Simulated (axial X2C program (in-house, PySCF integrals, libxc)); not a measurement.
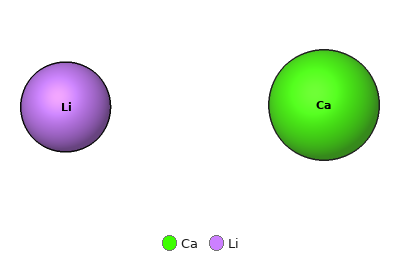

**Figure 1.** The molecule at the reference distance of 3.248 Å.

# Relativistic diatomic calculation, with input and output: CaLi⁺

System: CaLi⁺, single determinant with Ω = 0. The distance is the PBE0 minimum at charge 1.
Method: expectation values, HF and Kohn-Sham, two-component X2C with atomic mean-field Coulomb and Gaunt terms, Ca dyall-cv3z, Li dyall-cv3z (cores contracted) (axial X2C program (in-house, PySCF integrals, libxc)).

**The input**
```
{"zs": [20, 3], "q": 1, "bas": ["dyall-cv3z", "dyall-cv3z"], "r0": 3.04, "levels": ["PBE0", "HF", "BP86", "r2SCAN", "PBE50"], "nst": 3}
```

The line is the task of a batch: nuclear charges, charge, bases, the levels to run, a first guess of the distance and further settings. This report covers the levels named above. The log is that of the reference distance, started from orbitals converged before.

The run was one of a batch that the task file lists, launched with:
```bash
python <driver script> task.json out
```

**The program's output**
```
two-component X2C + atomic mean field  PBE0
basis functions 146  fitting functions 528  grid points 5088
iter        total energy     max residual
   1       -687.463194595     3.98e-05
   2       -687.463194600     2.39e-05
   3       -687.463194601     3.11e-06
converged
one-electron -955.80514885  Coulomb 296.50413091  exact exchange -9.27808322  xc functional -28.52258679  nuclear repulsion 9.77544109  atomic mean-field constant -0.13694775
```

**Expectation values by level of theory**

| quantity | PBE0 | HF | BP86 | r2SCAN | PBE50 |
| --- | --- | --- | --- | --- | --- |
| effective field for an electron dipole moment (GV/cm) | – | – | – | – | – |
| field gradient at the first nucleus (a.u.) | −0.116 | −0.0804 | −0.137 | −0.0901 | −0.102 |
| field gradient at the second nucleus (a.u.) | −0.0135 | −0.0103 | −0.0141 | −0.0143 | −0.0130 |
| A∥/gI, first nucleus (MHz) | – | – | – | – | – |
| A∥/gI, second nucleus (MHz) | – | – | – | – | – |

Each column comes from one determinant, in a basis with contracted cores. A dash marks a value that vanishes by symmetry, wasn't computed or didn't converge. The spread over the levels shows only part of the uncertainty.

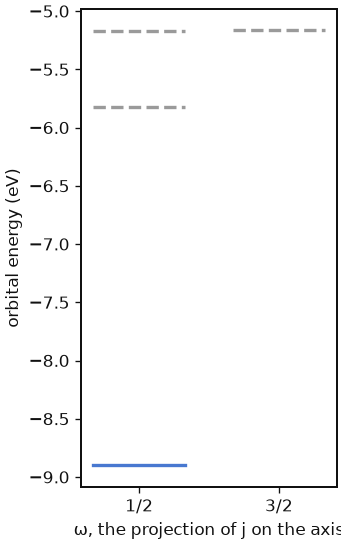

**Figure 2.** Orbital energies (PBE0) near the frontier at 3.25 Å, filled (solid) and empty (dashed); the Kramers partners at −ω are degenerate and not drawn. The highest filled spinor (1/2; 55 % Ca s, 24 % Li s) lies at −8.90 eV, the lowest empty one (1/2; 40 % Ca p, 22 % Li s) at −5.82 eV.

**Key numbers**

- outcome: converged
- hardware: 1 thread of Intel Xeon @ 2.50GHz (Skylake/Cascade Lake), 192 GiB of memory available, shared host
- wall time: 3.4 s
- peak memory: 0.28 GiB
